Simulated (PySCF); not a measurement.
# C₃H₆OSi: what the fields show

Input

```
{"job": {"kind": "uv", "xc": "CAM-B3LYP", "basis": "def2-SVPD", "nstates": 8, "ntriplets": 3}, "charge": 0, "multiplicity": 1}
O      2.183067    -0.765351     0.237953
Si     0.786842    -0.480642    -0.548590
C     -0.013789     1.235157    -0.517908
C     -1.101492     0.824306     0.138191
C     -0.893513    -0.646010     0.388395
H      2.353298    -0.407683     1.105628
H      1.005748    -1.215739    -1.780388
H      0.185903     2.233314    -0.876018
H     -1.969841     1.388618     0.444803
H     -0.864890    -0.899298     1.448886
H     -1.665907    -1.264001    -0.066917
```

Launched as:

```sh
OMP_NUM_THREADS=1 python probes_run.py task.json out
```

Geometry: GFN2-xTB.

The calculation used CAM-B3LYP/def2-SVPD, SCF density, gas phase (PySCF 2.14.0).

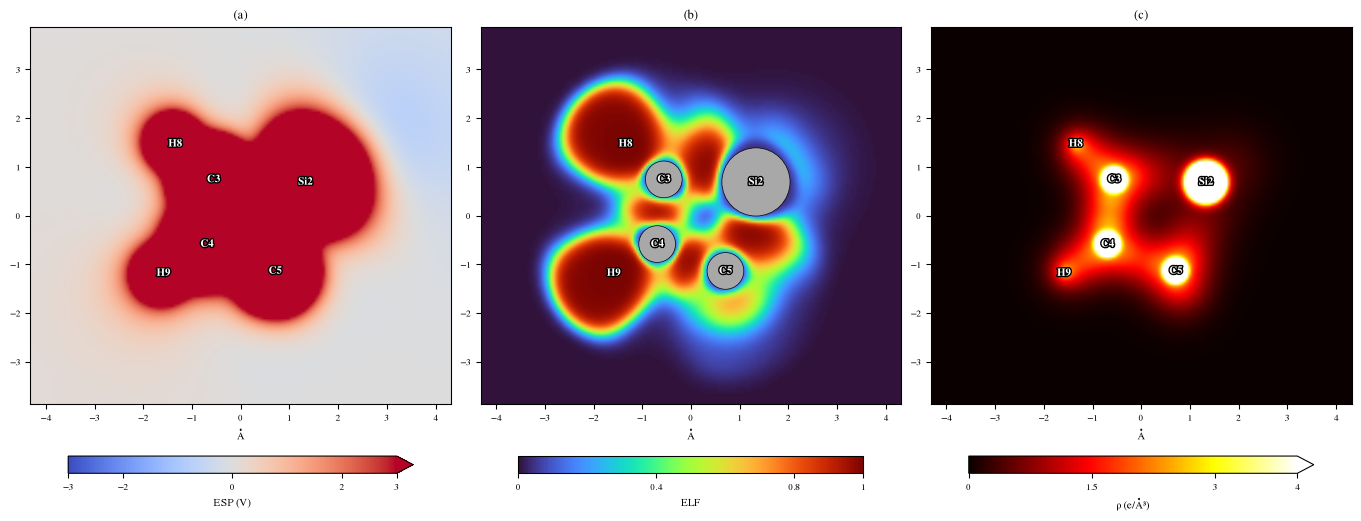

Figure 1. (a) electrostatic potential; (b) ELF; (c) electron density on the plane of atoms Si2, C5 and C4. Grey discs cover the atomic cores in the ELF map.

Read the bonding off the picture.

Answer.
- The plane passes through Si, C and H nuclei.
- C–C (1.34 Å): ρ is about 2.3 e/Å³ halfway; the ELF peaks at about 0.90 between the atoms (a short, multiple covalent bond).
- C–Si (1.89 Å): the density is about 0.9 e/Å³ at the midpoint; the ELF peaks at about 0.95 between the atoms: localised, covalent bonding.
- C–C (1.51 Å): the density is about 1.7 e/Å³ at the midpoint; the ELF peaks at about 0.95 between the atoms: localised, covalent bonding.
- C–H (1.08 Å): ρ is about 2 e/Å³ halfway; the ELF climbs to about 1 towards the hydrogen, as it does in any bond to H: a covalent bond by its length.
- In this plane, outside the dense part of the molecule, the potential is most negative (−0.7 V) near O1, which lies off the plane.

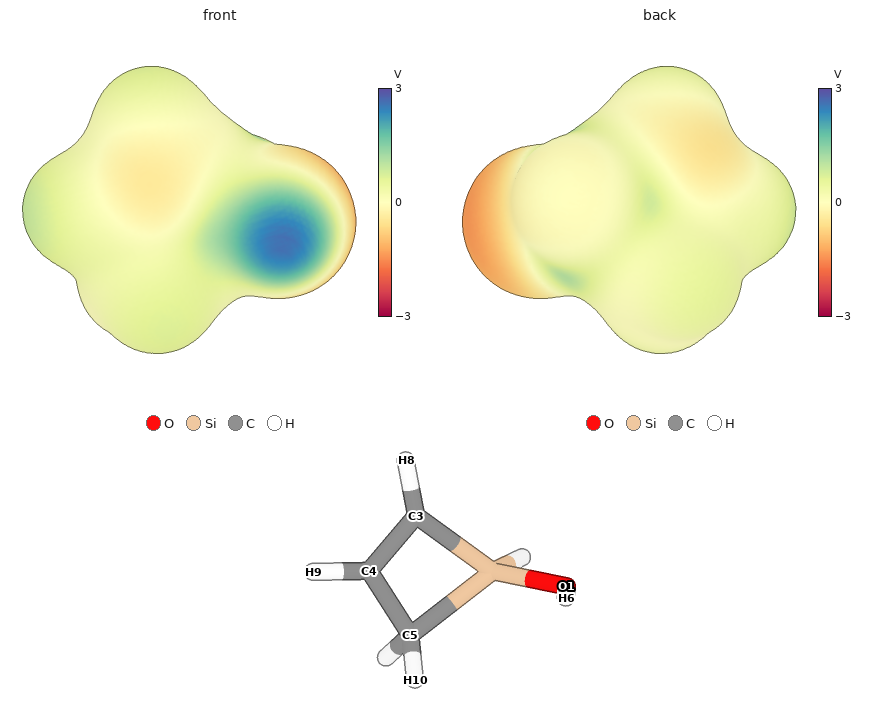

Figure 2. The electrostatic potential painted on the density surface at 0.002 e/bohr³, seen from the front and from behind; the colour scale runs from red (negative) to blue (positive). The bare structure is drawn below in the same view.

Which sites attract a positive test charge, and which a negative one?

Answer. A positive charge is drawn to the negative regions and a negative charge to the positive ones. The most negative region (about −1.3 V) lies over O1, the most positive (about +2.6 V) over H6. O1 is a likely acceptor of a hydrogen bond.

How polar is the molecule by this calculation?

Answer. Its dipole moment is 1.47 D.

The TDDFT CAM-B3LYP/def2-SVPD run behind this (11 atoms in its input) took 24 s of wall time on one thread of Arm Neoverse V1, with a peak memory of 0.68 GiB. The host was shared with other jobs, which can slow a run.
